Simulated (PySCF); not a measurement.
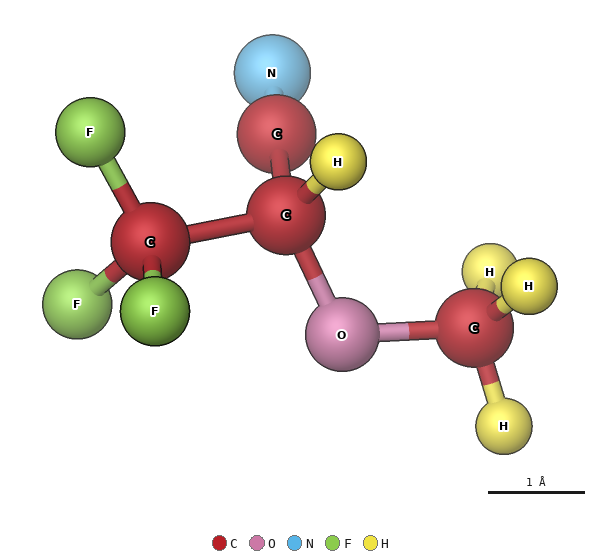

*The structure (ball-and-stick view, seen at an oblique angle).*

Bond lengths as drawn: C–C 1.46 to 1.54 Å, C–F 1.33 to 1.34 Å, C–H 1.09 to 1.11 Å, C–N 1.14 Å and C–O 1.40 to 1.41 Å.

# NMR shielding calculation, with input and output: C4H4F3NO

The run: NMR shielding calculation of C4H4F3NO. Method and program: GIAO PBE0/3-21G NMR shielding, non-relativistic, gas phase (PySCF 2.14.0).

The geometry comes from this level: GFN2-xTB. It belongs to a series of runs on one base structure; here: PBE0/3-21G; grid level 3. Figures and captions count atoms from 1; the log counts them from 0 in places.

Input file:
```
{"job": {"kind": "nmr", "xc": "PBE0", "basis": "3-21G", "pop": true, "grid": 3}, "charge": 0, "multiplicity": 1}
C     -1.913302     0.482798    -0.052414
O     -0.701828     0.250009     0.637706
C      0.321789    -0.266912    -0.166851
C      0.815072     0.690739    -1.154383
N      1.161967     1.458864    -1.922852
C      1.474399    -0.662570     0.774163
F      1.080304    -1.581065     1.656837
F      2.491117    -1.198141     0.083987
F      1.957802     0.370531     1.455718
H     -2.601670     0.869682     0.694253
H     -2.309722    -0.447248    -0.473767
H     -1.783275     1.218264    -0.851900
H      0.002961    -1.184464    -0.698226
```

The first line tells a small driver script what to run in PySCF; the rest is the geometry in Å.

Run on 1 CPU thread, shared host.

Launch command:
```bash
OMP_NUM_THREADS=1 python <driver script> task.json out
```

Output:
```
coarse grid: 12232 points
cycle   1  E = -580.1799340971  dE =  1.407e+00  |g| = 1.054e+00  |ddm| = 3.876e+00
cycle   2  E = -579.7700180184  dE =  4.099e-01  |g| = 1.849e+00  |ddm| = 2.841e+00
cycle   3  E = -580.3930728499  dE = -6.231e-01  |g| = 2.896e-01  |ddm| = 1.941e+00
cycle   4  E = -580.4091523307  dE = -1.608e-02  |g| = 7.592e-02  |ddm| = 2.607e-01
cycle   5  E = -580.4103343028  dE = -1.182e-03  |g| = 1.426e-02  |ddm| = 7.341e-02
cycle   6  E = -580.4103748398  dE = -4.054e-05  |g| = 3.222e-03  |ddm| = 1.729e-02
cycle   7  E = -580.4103764698  dE = -1.630e-06  |g| = 8.276e-04  |ddm| = 3.533e-03
final grid: 166480 points
cycle   8  E = -580.5035248891  dE = -3.731e-05  |g| = 9.021e-03  |ddm| = 1.816e-02
cycle   9  E = -580.5035139806  dE =  1.091e-05  |g| = 1.226e-02  |ddm| = 1.774e-02
cycle  10  E = -580.5035398154  dE = -2.583e-05  |g| = 8.645e-04  |ddm| = 1.077e-02
cycle  11  E = -580.5035399558  dE = -1.404e-07  |g| = 3.219e-04  |ddm| = 1.099e-03
cycle  12  E = -580.5035399685  dE = -1.271e-08  |g| = 1.969e-04  |ddm| = 3.838e-04
cycle  13  E = -580.5035399766  dE = -8.067e-09  |g| = 4.569e-05  |ddm| = 1.852e-04
cycle  14  E = -580.5035399770  dE = -3.688e-10  |g| = 7.989e-06  |ddm| = 4.310e-05
```

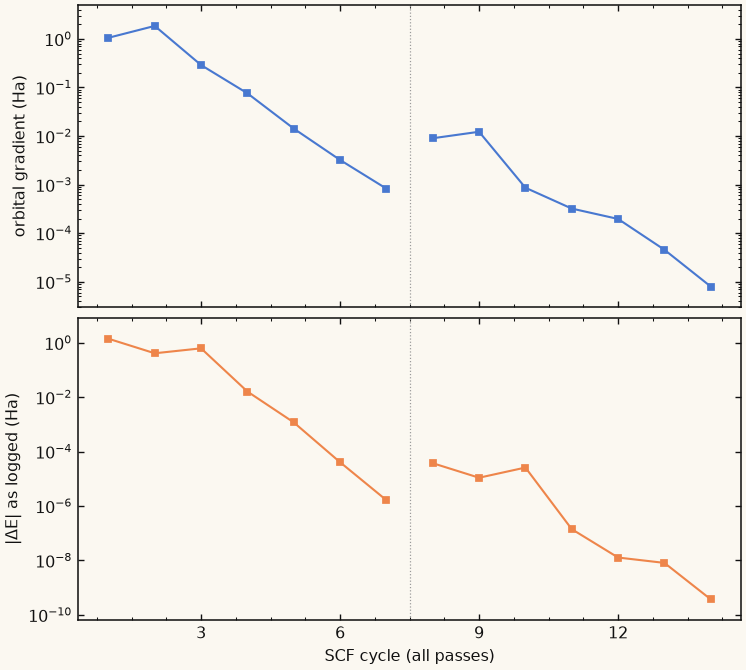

*Convergence of the self-consistent field: orbital gradient and size of the energy change against the SCF cycle. The dotted line marks the change from a coarse to the final integration grid.*

The first 7 cycles use a coarse grid, the final grid takes over at cycle 8, and the field converges after 14 cycles in all.

```
converged SCF energy = -580.5035399770

GIAO shielding tensors (ppm)
atom      isotropic    diamagn.    paramagn.     s11        s22        s33       span
  0 C      155.584     245.648     -90.063    126.088    135.409    205.255     79.167
  1 O      330.369     387.243     -56.874    312.203    316.663    362.239     50.036
  2 C      141.015     237.570     -96.556    121.389    131.013    170.642     49.252
  3 C      105.441     255.190    -149.749     10.851     14.582    290.890    280.038
  4 N        3.261     342.933    -339.672   -159.686   -127.701    297.169    456.855
  5 C       85.968     239.125    -153.157     79.151     88.570     90.182     11.031
  6 F      303.141     470.164    -167.023    251.305    299.991    358.128    106.823
  7 F      296.863     469.891    -173.029    244.338    293.624    352.626    108.288
  8 F      301.677     470.725    -169.048    252.842    303.229    348.960     96.118
  9 H       28.711      28.793      -0.081     24.163     26.363     35.607     11.444
 10 H       29.765      28.775       0.990     25.673     27.604     36.018     10.345
 11 H       29.094      28.839       0.255     24.697     27.821     34.763     10.066
 12 H       28.917      27.810       1.107     27.122     27.533     32.096      4.974
```

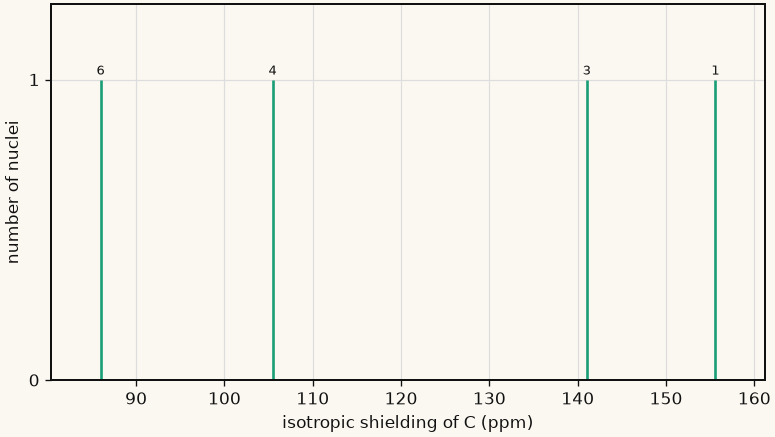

*Isotropic shieldings of the carbon nuclei in this fixed geometry, labelled by atom number; shielding grows to the right, so chemical shift grows to the left.*

The least shielded is C6 (86.0 ppm), the most shielded C1 (155.6 ppm).

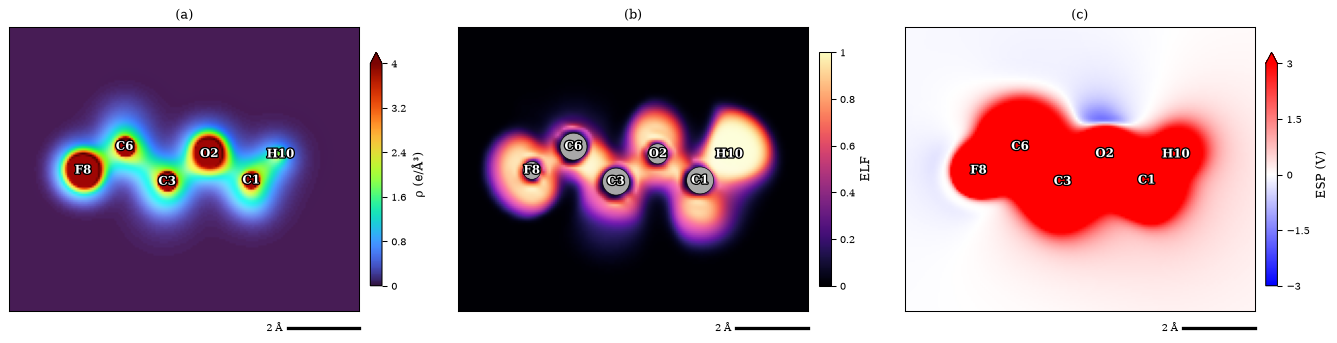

*(a) total electron density; (b) electron localisation function; (c) molecular electrostatic potential on the plane of atoms O2, C3 and C6. Grey discs, where drawn, cover atomic cores.*

C–H (1.09 Å): ρ is about 1.9 e/Å³ halfway; the ELF climbs to about 1 towards the hydrogen, as it does in any bond to H; a covalent bond by its length.

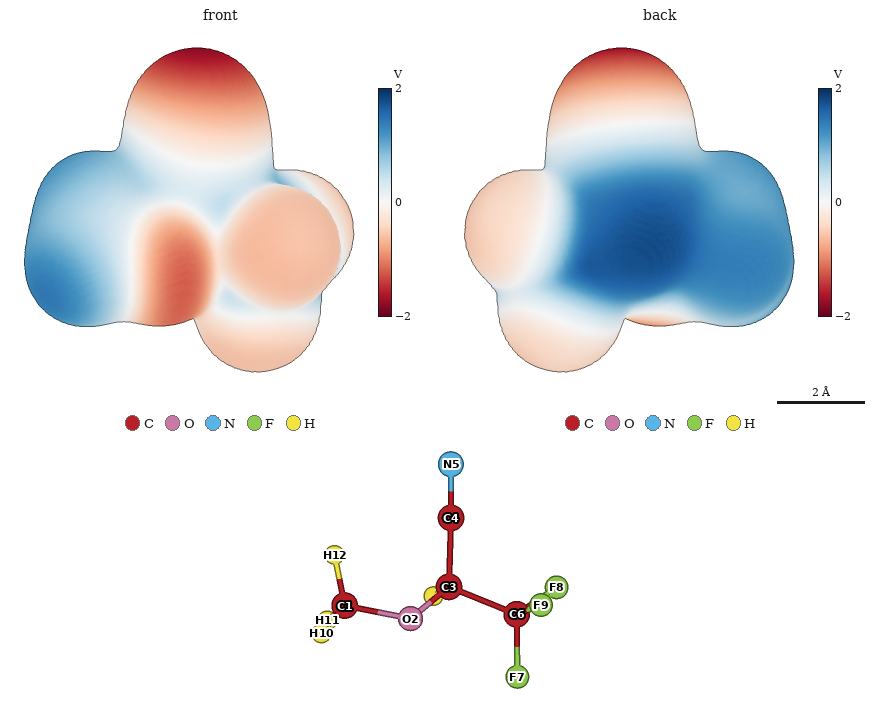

*The electrostatic potential painted on the density surface at 0.002 e/bohr³, seen at a tilt and from behind; red is negative and blue positive. The bare structure is drawn below in the same view.*

Summary:

| quantity | value |
| --- | --- |
| outcome | converged |
| total energy | −580.503540 hartree |
| HOMO | −8.47 eV |
| LUMO | 0.06 eV |
| dipole moment | 3.53 D |
| isotropic shielding, C | 86.0 to 155.6 ppm |
| isotropic shielding, O | 330.4 ppm |
| isotropic shielding, N | 3.3 ppm |
| isotropic shielding, F | 296.9 to 303.1 ppm |
| isotropic shielding, H | 28.7 to 29.8 ppm |
| wall time | 14 s |
| peak memory | 0.54 GiB |

Notes:

Settings chosen away from the usual ones: PBE0/3-21G; grid level 3.

Hardware: one thread of Arm Neoverse V2. The machine was shared with other jobs.
